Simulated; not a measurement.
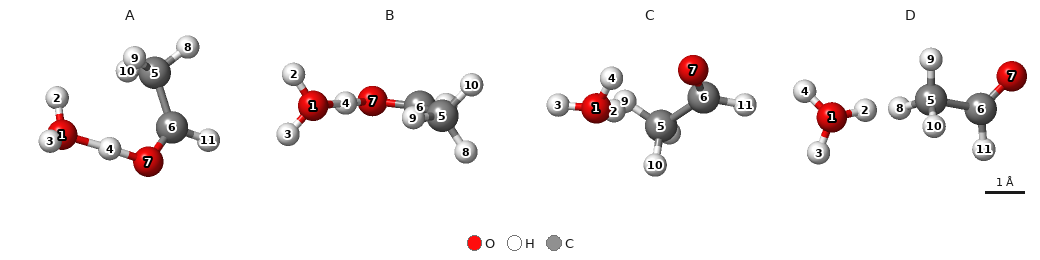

4 geometries from one relaxation of C2H7O2 (charge +1) (coarse preliminary run), in shuffled order. Style: ball-and-stick. Shown at a tilt.

The calculation used an electronic-structure code, RKS PBE-D4/def2-SVP. Set-up: force threshold 0.03 eV/Å; at most 250 steps.

Q: Order the frames from highest to lowest energy.

A: D, C, A, B. They are steps 0, 31, 38, 57, at +189.3 kJ/mol, +133.5 kJ/mol, +23.5 kJ/mol relative to the last. After 49 accepted moves (57 points after the start) the energy has fallen by 189.3 kJ/mol. Largest force component: 0.94 eV/Å at the start, 0.0027 eV/Å at the end. The line search rejected the trial steps at points 2, 9, 16, 42, 45, 50, 52, 56 of the run. The forces were under the threshold at step 53, but the run went on from there. The largest move after the best rigid fit is that of O7, 3.14 Å. By element the largest moves are O 3.14 Å, H 2.76 Å, C 1.05 Å. Near-neighbour distances that change, for instance: H4–O7 5.818 → 1.102 Å, O1–H4 0.981 → 1.373 Å, C5–C6 1.539 → 1.466 Å, C6–O7 1.186 → 1.255 Å. New bonds form, among them: H4–O7 (5.82 → 1.10 Å). Among the angles between lasting bonds that change: H8–C5–H10 114.9° → 103.7°, O7–C6–H11 123.7° → 114.5°, C5–C6–H11 112.4° → 119.4°.

Run time: the run behind this (11 atoms in its input) took 43 s (wall time) on 4 threads of Arm Neoverse V1. Launch command: `dft run in.yaml --threads 4 --pin off --events-out ev --progress --plain --max-ram 9574MiB`. The host was shared with other jobs. The program was a development build.
